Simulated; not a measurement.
# Re(0001) with 2 layers of random Re-Au, 2x2: scattering by chemical disorder, part 2 of 2

Wanted: resistance against the alloy's length, first Re(0001) with 2 layers of random Re-Au, 2x2.

unnamed code; plane-wave DFT, PBE, PAW files; ballistic transport by layer matching (Landauer), zero bias; PAW set soft_1.

So far. Step 2 (With 2 alloy layers): Over the solved energies the transmission per spin lies between 2.36 and 2.50, out of 5.24 channels of the lead on average (up to 5.38).

## (3) With 6 alloy layers

System of this step: Re(0001) with 6 layers of random Re-Au, 2x2. The cell holds 64 atoms: 52 Re and 12 Au. Its edges and angles: a = 5.522 Å, b = 5.522 Å, c = 35.666 Å, α = 90.0°, β = 90.0°, γ = 120.0°. It derives from Re. Regions: lead, 40 atoms (40 Re); scattering region, 24 atoms (12 Re and 12 Au). The structure is stacked along c, and the current runs across the ab planes.

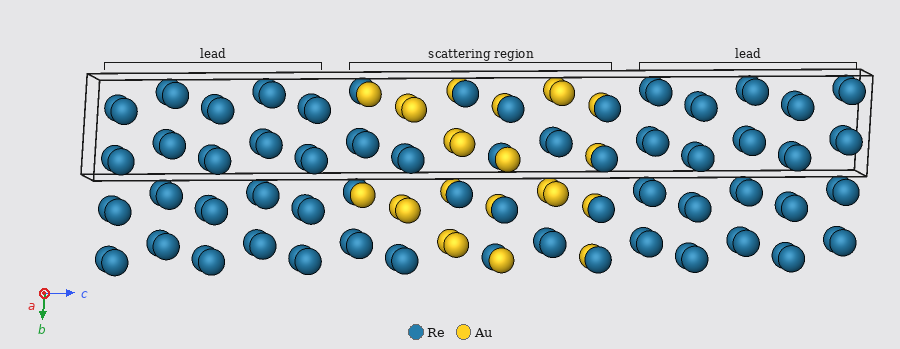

The cell of this step (rhenium blue, gold yellow). 1×2×1 cells are drawn.

The input, input.yaml:

```yaml
crystal:
  lattice:
    - [5.5216, 0.0, 0.0]
    - [-2.7608, 4.7818458695, 0.0]
    - [0.0, 0.0, 35.6656]
  atoms:
    - { symbol: Re, position: [0.1666666667, 0.3333333333, 0.03125] }
    - { symbol: Re, position: [0.1666666667, 0.8333333333, 0.03125] }
    - { symbol: Re, position: [0.6666666667, 0.3333333333, 0.03125] }
    - { symbol: Re, position: [0.6666666667, 0.8333333333, 0.03125] }
    - { symbol: Re, position: [0.3333333333, 0.1666666667, 0.09375] }
    - { symbol: Re, position: [0.3333333333, 0.6666666667, 0.09375] }
    - { symbol: Re, position: [0.8333333333, 0.1666666667, 0.09375] }
    - { symbol: Re, position: [0.8333333333, 0.6666666667, 0.09375] }
    - { symbol: Re, position: [0.1666666667, 0.3333333333, 0.15625] }
    - { symbol: Re, position: [0.1666666667, 0.8333333333, 0.15625] }
    - { symbol: Re, position: [0.6666666667, 0.3333333333, 0.15625] }
    - { symbol: Re, position: [0.6666666667, 0.8333333333, 0.15625] }
    - { symbol: Re, position: [0.3333333333, 0.1666666667, 0.21875] }
    - { symbol: Re, position: [0.3333333333, 0.6666666667, 0.21875] }
    - { symbol: Re, position: [0.8333333333, 0.1666666667, 0.21875] }
    - { symbol: Re, position: [0.8333333333, 0.6666666667, 0.21875] }
    - { symbol: Re, position: [0.1666666667, 0.3333333333, 0.28125] }
    - { symbol: Re, position: [0.1666666667, 0.8333333333, 0.28125] }
    - { symbol: Re, position: [0.6666666667, 0.3333333333, 0.28125] }
    - { symbol: Re, position: [0.6666666667, 0.8333333333, 0.28125] }
    - { symbol: Re, position: [0.3333333333, 0.1666666667, 0.34375] }
    - { symbol: Re, position: [0.3333333333, 0.6666666667, 0.34375] }
    - { symbol: Au, position: [0.8333333333, 0.1666666667, 0.34375] }
    - { symbol: Re, position: [0.8333333333, 0.6666666667, 0.34375] }
    - { symbol: Au, position: [0.1666666667, 0.3333333333, 0.40625] }
    - { symbol: Re, position: [0.1666666667, 0.8333333333, 0.40625] }
    - { symbol: Au, position: [0.6666666667, 0.3333333333, 0.40625] }
    - { symbol: Re, position: [0.6666666667, 0.8333333333, 0.40625] }
    - { symbol: Au, position: [0.3333333333, 0.1666666667, 0.46875] }
    - { symbol: Au, position: [0.3333333333, 0.6666666667, 0.46875] }
    - { symbol: Re, position: [0.8333333333, 0.1666666667, 0.46875] }
    - { symbol: Au, position: [0.8333333333, 0.6666666667, 0.46875] }
    - { symbol: Au, position: [0.1666666667, 0.3333333333, 0.53125] }
    - { symbol: Re, position: [0.1666666667, 0.8333333333, 0.53125] }
    - { symbol: Re, position: [0.6666666667, 0.3333333333, 0.53125] }
    - { symbol: Au, position: [0.6666666667, 0.8333333333, 0.53125] }
    - { symbol: Au, position: [0.3333333333, 0.1666666667, 0.59375] }
    - { symbol: Re, position: [0.3333333333, 0.6666666667, 0.59375] }
    - { symbol: Au, position: [0.8333333333, 0.1666666667, 0.59375] }
    - { symbol: Re, position: [0.8333333333, 0.6666666667, 0.59375] }
    - { symbol: Au, position: [0.1666666667, 0.3333333333, 0.65625] }
    - { symbol: Au, position: [0.1666666667, 0.8333333333, 0.65625] }
    - { symbol: Re, position: [0.6666666667, 0.3333333333, 0.65625] }
    - { symbol: Re, position: [0.6666666667, 0.8333333333, 0.65625] }
    - { symbol: Re, position: [0.3333333333, 0.1666666667, 0.71875] }
    - { symbol: Re, position: [0.3333333333, 0.6666666667, 0.71875] }
    - { symbol: Re, position: [0.8333333333, 0.1666666667, 0.71875] }
    - { symbol: Re, position: [0.8333333333, 0.6666666667, 0.71875] }
    - { symbol: Re, position: [0.1666666667, 0.3333333333, 0.78125] }
    - { symbol: Re, position: [0.1666666667, 0.8333333333, 0.78125] }
    - { symbol: Re, position: [0.6666666667, 0.3333333333, 0.78125] }
    - { symbol: Re, position: [0.6666666667, 0.8333333333, 0.78125] }
    - { symbol: Re, position: [0.3333333333, 0.1666666667, 0.84375] }
    - { symbol: Re, position: [0.3333333333, 0.6666666667, 0.84375] }
    - { symbol: Re, position: [0.8333333333, 0.1666666667, 0.84375] }
    - { symbol: Re, position: [0.8333333333, 0.6666666667, 0.84375] }
    - { symbol: Re, position: [0.1666666667, 0.3333333333, 0.90625] }
    - { symbol: Re, position: [0.1666666667, 0.8333333333, 0.90625] }
    - { symbol: Re, position: [0.6666666667, 0.3333333333, 0.90625] }
    - { symbol: Re, position: [0.6666666667, 0.8333333333, 0.90625] }
    - { symbol: Re, position: [0.3333333333, 0.1666666667, 0.96875] }
    - { symbol: Re, position: [0.3333333333, 0.6666666667, 0.96875] }
    - { symbol: Re, position: [0.8333333333, 0.1666666667, 0.96875] }
    - { symbol: Re, position: [0.8333333333, 0.6666666667, 0.96875] }
kpoints:
  mp_grid: { grid: [5, 5, 1] }
hamiltonian:
  xc: pbe
  pseudopotentials: { kind: paw, paw: { folder: soft_1 } }
scf:
  occupations: { method: fermi_dirac, width: 0.1 }
output:
  transmission:
    leads: [[0, 8]]
    kmesh: [10, 10]
    e_range: [-0.05, 0.05]
    de: 0.05
  write_potential: true
  write_density: true
  volumetric_format: npy
```

Command:

```
$ dft run input.yaml --threads 4 --pin off --max-ram 15360MiB --backend cpu --events-out ev --progress --plain --runs-dir out
```

Numbers of over 12 decimals in the logs are rounded to 6 here.

The program printed:

```text
[...]
Crystal: 64 atoms, lattice volume = 941.695 Å³
Basis set: ecut = 420 eV, 18377 PW (Γ)
Bands: 605, of which v1, the nominal top of the filled ones, is band 504 counted from 1 (503 counted from 0)
Symmetry: 1 space group operations
[...]
k-points: 13 of 25 (time reversal used)
[...]
SCF iter   1: F=—  HF=-723277.754046 eV  |F-HF|=—  |Δ(HF+E_count)|=         —  Δρ=3.45e-1  dr2=2.87e4  ethr=3.10e-3  ⟨swp⟩=5.0  Hψ=24847  notcnv=0  defer=8
[...]
SCF iter  12: F=-723003.982907 eV  HF=-723003.982907 eV  |F-HF|=7.50e-8  |Δ(HF+E_count)|=   3.26e-8  Δρ=8.43e-7  dr2=7.73e-8  ethr=9.92e-12  ⟨swp⟩=9.7  Hψ=26446  notcnv=0
SCF 1 converged in 12 iterations: F = -723003.982907 eV  dr2 = 7.73e-8
[...]
transmission: 339 of 3380 steps passed
transmission: 676 of 3380 steps passed
[...]
transmission: 3380 of 3380 steps passed
SCF converged after 12 iterations
Free energy (F): -723003.982907 eV
[...]
Internal energy: -723002.372424 eV  (E = F + TS)
E sigma→0 (E₀):  -723003.177666 eV
Entropy (-TS):   -1.610483 eV (-25.164 meV/atom)
Fermi energy:    24.383501 eV
[...]
--- Band table (eV; the first three rows and the last of 13) ---
  k-point 0: bands = [... 500 lower, 24.8195, 24.9011, 24.9291, 24.9488, 25.0136, 25.0638, 25.1170, 25.1544, ... 97 higher]
  k-point 1: bands = [... 500 lower, 24.4570, 24.4969, 24.5270, 24.5630, 24.5869, 24.6444, 24.6607, 24.7282, ... 97 higher]
  k-point 2: bands = [... 500 lower, 24.0396, 24.0674, 24.1180, 24.1679, 24.1927, 24.2601, 24.2736, 24.3438, ... 97 higher]
  k-point 12: bands = [... 500 lower, 24.1445, 24.2030, 24.2654, 24.2804, 24.3305, 24.3644, 24.4085, 24.4962, ... 97 higher]
--- Transmission ---
  basis      : 235 plane waves across, 65 finite elements along
  points     : 52, standing for a mesh of 10 x 10
[...]
channels       : 5.340000e0 a spin
[...]
junction   : crystal 0 to crystal 0, 0.70 to 31.91 Å
    transmission   : 1.220736e0 a spin
[...]
```

The job ended after 7.5 min (4 threads of Intel Xeon 6975P-C (Granite Rapids), shared host; peak memory 11 GiB; 28 min of CPU time).

This step gave:

| Item | Value |
| --- | --- |
| free energy | -723003.9829 eV |
| energy at zero smearing | -723003.1777 eV |
| Fermi energy | 24.38 eV |
| transmission per spin nearest the Fermi level | 1.221 |
| open channels per spin nearest the Fermi level | 5.34 |
| step of the lead's potential | 14.7 meV |

Per spin. Transmission, zone mean against energy, zero at the Fermi level:

```tsv
energy (eV)	transmission, zone mean
-0.0500	1.23
0.0000	1.22
0.0500	1.18
```

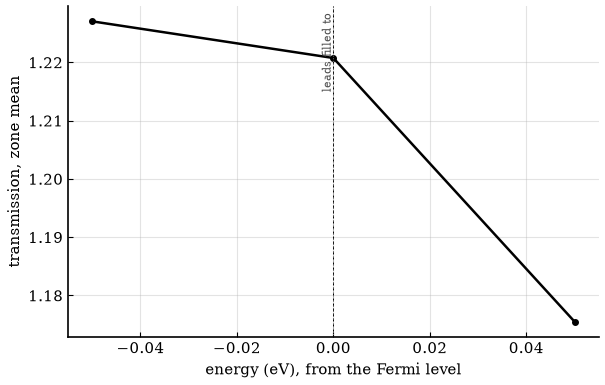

Transmission, zone mean, plotted against energy.

Over the solved energies the transmission per spin lies between 1.18 and 1.23, out of 5.24 channels of the lead on average (up to 5.34).

## (4) With 10 alloy layers

System of this step: Re(0001) with 10 layers of random Re-Au, 2x2. The cell holds 80 atoms: 60 Re and 20 Au. Cell: a = 5.522 Å, b = 5.522 Å, c = 44.582 Å, α = 90.0°, β = 90.0°, γ = 120.0°. It derives from Re. Regions: lead, 40 atoms (40 Re); scattering region, 40 atoms (20 Re and 20 Au). The structure is stacked along c, and the current runs across the ab planes.

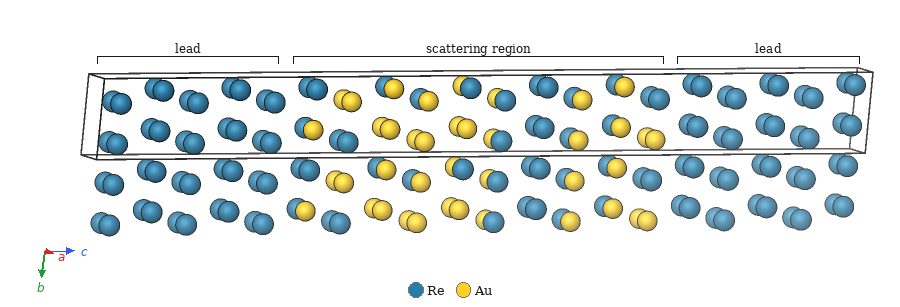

The cell of this step (rhenium blue, gold yellow). 1×2×1 cells are drawn.

The input, input.yaml:

```yaml
crystal:
  lattice:
    - [5.5216, 0.0, 0.0]
    - [-2.7608, 4.7818458695, 0.0]
    - [0.0, 0.0, 44.582]
  atoms:
    - { symbol: Re, position: [0.1666666667, 0.3333333333, 0.025] }
    - { symbol: Re, position: [0.1666666667, 0.8333333333, 0.025] }
    - { symbol: Re, position: [0.6666666667, 0.3333333333, 0.025] }
    - { symbol: Re, position: [0.6666666667, 0.8333333333, 0.025] }
    - { symbol: Re, position: [0.3333333333, 0.1666666667, 0.075] }
    - { symbol: Re, position: [0.3333333333, 0.6666666667, 0.075] }
    - { symbol: Re, position: [0.8333333333, 0.1666666667, 0.075] }
    - { symbol: Re, position: [0.8333333333, 0.6666666667, 0.075] }
    - { symbol: Re, position: [0.1666666667, 0.3333333333, 0.125] }
    - { symbol: Re, position: [0.1666666667, 0.8333333333, 0.125] }
    - { symbol: Re, position: [0.6666666667, 0.3333333333, 0.125] }
    - { symbol: Re, position: [0.6666666667, 0.8333333333, 0.125] }
    - { symbol: Re, position: [0.3333333333, 0.1666666667, 0.175] }
    - { symbol: Re, position: [0.3333333333, 0.6666666667, 0.175] }
    - { symbol: Re, position: [0.8333333333, 0.1666666667, 0.175] }
    - { symbol: Re, position: [0.8333333333, 0.6666666667, 0.175] }
    - { symbol: Re, position: [0.1666666667, 0.3333333333, 0.225] }
    - { symbol: Re, position: [0.1666666667, 0.8333333333, 0.225] }
    - { symbol: Re, position: [0.6666666667, 0.3333333333, 0.225] }
    - { symbol: Re, position: [0.6666666667, 0.8333333333, 0.225] }
    - { symbol: Re, position: [0.3333333333, 0.1666666667, 0.275] }
    - { symbol: Re, position: [0.3333333333, 0.6666666667, 0.275] }
    - { symbol: Re, position: [0.8333333333, 0.1666666667, 0.275] }
    - { symbol: Au, position: [0.8333333333, 0.6666666667, 0.275] }
    - { symbol: Au, position: [0.1666666667, 0.3333333333, 0.325] }
    - { symbol: Re, position: [0.1666666667, 0.8333333333, 0.325] }
    - { symbol: Au, position: [0.6666666667, 0.3333333333, 0.325] }
    - { symbol: Re, position: [0.6666666667, 0.8333333333, 0.325] }
    - { symbol: Re, position: [0.3333333333, 0.1666666667, 0.375] }
    - { symbol: Au, position: [0.3333333333, 0.6666666667, 0.375] }
    - { symbol: Au, position: [0.8333333333, 0.1666666667, 0.375] }
    - { symbol: Au, position: [0.8333333333, 0.6666666667, 0.375] }
    - { symbol: Re, position: [0.1666666667, 0.3333333333, 0.425] }
    - { symbol: Au, position: [0.1666666667, 0.8333333333, 0.425] }
    - { symbol: Au, position: [0.6666666667, 0.3333333333, 0.425] }
    - { symbol: Au, position: [0.6666666667, 0.8333333333, 0.425] }
    - { symbol: Au, position: [0.3333333333, 0.1666666667, 0.475] }
    - { symbol: Au, position: [0.3333333333, 0.6666666667, 0.475] }
    - { symbol: Re, position: [0.8333333333, 0.1666666667, 0.475] }
    - { symbol: Au, position: [0.8333333333, 0.6666666667, 0.475] }
    - { symbol: Au, position: [0.1666666667, 0.3333333333, 0.525] }
    - { symbol: Au, position: [0.1666666667, 0.8333333333, 0.525] }
    - { symbol: Re, position: [0.6666666667, 0.3333333333, 0.525] }
    - { symbol: Re, position: [0.6666666667, 0.8333333333, 0.525] }
    - { symbol: Re, position: [0.3333333333, 0.1666666667, 0.575] }
    - { symbol: Re, position: [0.3333333333, 0.6666666667, 0.575] }
    - { symbol: Re, position: [0.8333333333, 0.1666666667, 0.575] }
    - { symbol: Re, position: [0.8333333333, 0.6666666667, 0.575] }
    - { symbol: Re, position: [0.1666666667, 0.3333333333, 0.625] }
    - { symbol: Re, position: [0.1666666667, 0.8333333333, 0.625] }
    - { symbol: Au, position: [0.6666666667, 0.3333333333, 0.625] }
    - { symbol: Au, position: [0.6666666667, 0.8333333333, 0.625] }
    - { symbol: Re, position: [0.3333333333, 0.1666666667, 0.675] }
    - { symbol: Re, position: [0.3333333333, 0.6666666667, 0.675] }
    - { symbol: Au, position: [0.8333333333, 0.1666666667, 0.675] }
    - { symbol: Au, position: [0.8333333333, 0.6666666667, 0.675] }
    - { symbol: Re, position: [0.1666666667, 0.3333333333, 0.725] }
    - { symbol: Au, position: [0.1666666667, 0.8333333333, 0.725] }
    - { symbol: Re, position: [0.6666666667, 0.3333333333, 0.725] }
    - { symbol: Au, position: [0.6666666667, 0.8333333333, 0.725] }
    - { symbol: Re, position: [0.3333333333, 0.1666666667, 0.775] }
    - { symbol: Re, position: [0.3333333333, 0.6666666667, 0.775] }
    - { symbol: Re, position: [0.8333333333, 0.1666666667, 0.775] }
    - { symbol: Re, position: [0.8333333333, 0.6666666667, 0.775] }
    - { symbol: Re, position: [0.1666666667, 0.3333333333, 0.825] }
    - { symbol: Re, position: [0.1666666667, 0.8333333333, 0.825] }
    - { symbol: Re, position: [0.6666666667, 0.3333333333, 0.825] }
    - { symbol: Re, position: [0.6666666667, 0.8333333333, 0.825] }
    - { symbol: Re, position: [0.3333333333, 0.1666666667, 0.875] }
    - { symbol: Re, position: [0.3333333333, 0.6666666667, 0.875] }
    - { symbol: Re, position: [0.8333333333, 0.1666666667, 0.875] }
    - { symbol: Re, position: [0.8333333333, 0.6666666667, 0.875] }
    - { symbol: Re, position: [0.1666666667, 0.3333333333, 0.925] }
    - { symbol: Re, position: [0.1666666667, 0.8333333333, 0.925] }
    - { symbol: Re, position: [0.6666666667, 0.3333333333, 0.925] }
    - { symbol: Re, position: [0.6666666667, 0.8333333333, 0.925] }
    - { symbol: Re, position: [0.3333333333, 0.1666666667, 0.975] }
    - { symbol: Re, position: [0.3333333333, 0.6666666667, 0.975] }
    - { symbol: Re, position: [0.8333333333, 0.1666666667, 0.975] }
    - { symbol: Re, position: [0.8333333333, 0.6666666667, 0.975] }
kpoints:
  mp_grid: { grid: [5, 5, 1] }
hamiltonian:
  xc: pbe
  pseudopotentials: { kind: paw, paw: { folder: soft_1 } }
scf:
  occupations: { method: fermi_dirac, width: 0.1 }
output:
  transmission:
    leads: [[0, 8]]
    kmesh: [10, 10]
    e_range: [-0.05, 0.05]
    de: 0.05
  write_potential: true
  write_density: true
  volumetric_format: npy
```

The program printed:

```text
[...]
Crystal: 80 atoms, lattice volume = 1177.118 Å³
Basis set: ecut = 420 eV, 23015 PW (Γ)
Bands: 768, of which v1, the nominal top of the filled ones, is band 640 counted from 1 (639 counted from 0)
Symmetry: 1 space group operations
[...]
k-points: 13 of 25 (time reversal used)
[...]
SCF iter   1: F=—  HF=-915572.981815 eV  |F-HF|=—  |Δ(HF+E_count)|=         —  Δρ=3.72e-1  dr2=5.13e4  ethr=3.10e-3  ⟨swp⟩=5.0  Hψ=31847  notcnv=0  defer=76
[...]
SCF iter  13: F=-915159.797682 eV  HF=-915159.797682 eV  |F-HF|=2.95e-8  |Δ(HF+E_count)|=   2.29e-8  Δρ=3.97e-7  dr2=3.02e-8  ethr=7.81e-12  ⟨swp⟩=9.1  Hψ=34251  notcnv=0
SCF 1 converged in 13 iterations: F = -915159.797682 eV  dr2 = 3.02e-8
[...]
transmission: 417 of 4160 steps passed
transmission: 832 of 4160 steps passed
[...]
transmission: 4160 of 4160 steps passed
SCF converged after 13 iterations
Free energy (F): -915159.797682 eV
[...]
Internal energy: -915157.767715 eV  (E = F + TS)
E sigma→0 (E₀):  -915158.782699 eV
Entropy (-TS):   -2.029966 eV (-25.375 meV/atom)
Fermi energy:    24.469605 eV
[...]
--- Band table (eV; the first three rows and the last of 13) ---
  k-point 0: bands = [... 636 lower, 24.8457, 24.8558, 25.0221, 25.0528, 25.0761, 25.1217, 25.1532, 25.1669, ... 124 higher]
  k-point 1: bands = [... 636 lower, 24.5556, 24.6062, 24.6346, 24.6475, 24.6851, 24.7030, 24.7344, 24.7895, ... 124 higher]
  k-point 2: bands = [... 636 lower, 24.1593, 24.2098, 24.2534, 24.2829, 24.3229, 24.3572, 24.3778, 24.4026, ... 124 higher]
  k-point 12: bands = [... 636 lower, 24.3042, 24.3125, 24.3659, 24.3934, 24.4362, 24.4668, 24.4866, 24.5584, ... 124 higher]
--- Transmission ---
  basis      : 235 plane waves across, 80 finite elements along
  points     : 52, standing for a mesh of 10 x 10
[...]
channels       : 5.380000e0 a spin
[...]
junction   : crystal 0 to crystal 0, 0.70 to 40.82 Å
    transmission   : 1.003493e0 a spin
[...]
```

It took 13 min on 4 threads; peak memory 9.2 GiB.

This step gave:

- free energy: -915159.7977 eV
- energy at zero smearing: -915158.7827 eV
- Fermi energy: 24.47 eV
- transmission per spin nearest the Fermi level: 1.003
- open channels per spin nearest the Fermi level: 5.38
- step of the lead's potential: 17.6 meV

Per spin. Transmission, zone mean against energy, zero at the Fermi level:

```tsv
energy (eV)	transmission, zone mean
-0.0500	0.971
0.0000	1.00
0.0500	0.971
```

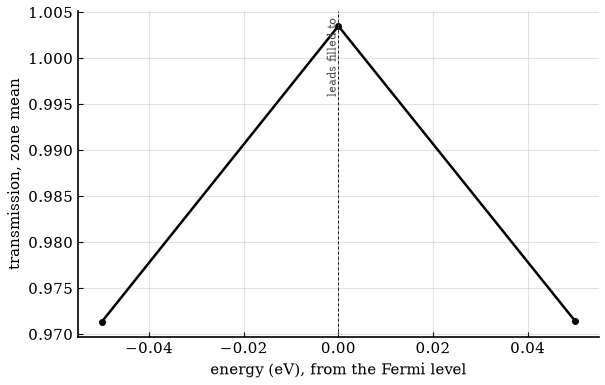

Transmission, zone mean, plotted against energy.

Over the solved energies the transmission per spin lies between 0.971 and 1.00, out of 5.26 channels of the lead on average (up to 5.38).

## (5) Resistance against length

This step: plane-wave DFT, PBE, PAW files; ballistic transport by layer matching (Landauer), zero bias; residual resistivity from the slope of the area resistance, atoms on the host's lattice; PAW set soft_1.

This step gave:

* resistivity: 116.5 µΩ cm
* intercept: 0.3553 fΩ m²
* scatter about the fit: 0.1827 fΩ m²

Resistance, by row:

```tsv
run	length (Å)	T	channels N	RA (fΩ m²)
n2	4.458	2.442	5.24	0.7453
n6	13.37	1.208	5.24	2.171
n10	22.29	0.9821	5.26	2.822
```

Table of area resistance by length of the alloy:

```tsv
length of the alloy (Å)	area resistance (fΩ m²)
4.46	0.745
13.37	2.17
22.29	2.82
```

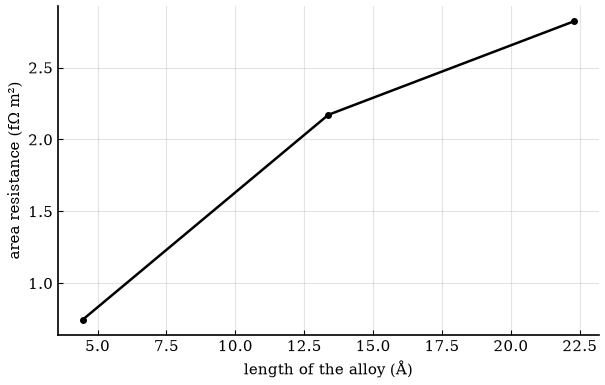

Area resistance, plotted against length of the alloy.

The area resistance goes from 0.75 to 2.8 fΩ m² between 4.5 and 22.3 Å, a slope of 116 µΩ cm.

By hand from the end points: (2.822 − 0.7453) fΩ m² / (22.29 − 4.46) Å = 116 µΩ cm, since 1 fΩ m² per Å is 1000 µΩ cm.

## (6) Summary of results

```yaml
resistivity_from_the_slope: 116 µΩ cm
area_resistance_over_4p46_a: 0.745 fΩ m²
area_resistance_over_13p4_a: 2.17 fΩ m²
area_resistance_over_22p3_a: 2.82 fΩ m²
```

In words: The slope gives 116 µΩ cm. The points scatter by 0.18 fΩ m² about the line, with one random draw a length in a 2x2 cell, so the slope is a rough value. Read with a model of isotropic scattering on a spherical Fermi surface and the lead's 1.5×10¹⁵ S/m², this slope means a mean free path near 4.2 Å (a rough figure, since the alloy's own channel count differs); over these lengths the model's slope is within 3 % of its bulk resistivity, though a free path of a few ångströms strains the picture. The atoms sit on the host's lattice, so scattering by size misfit is left out. With 50 % of Au, whose own structure is another, this is a hypothetical phase. Spin-orbit coupling is left out, which matters for Au and Re.

[Logs are printed without paths, hosts, clocks, repeated set-up lines and the standing remarks that a program may print on its own settings, such as how far it seeks lower states.]

[Hosts, paths, dates, database ids (printed as entryN), source tags and the programs' standing remarks are cut or masked in the printed files.]
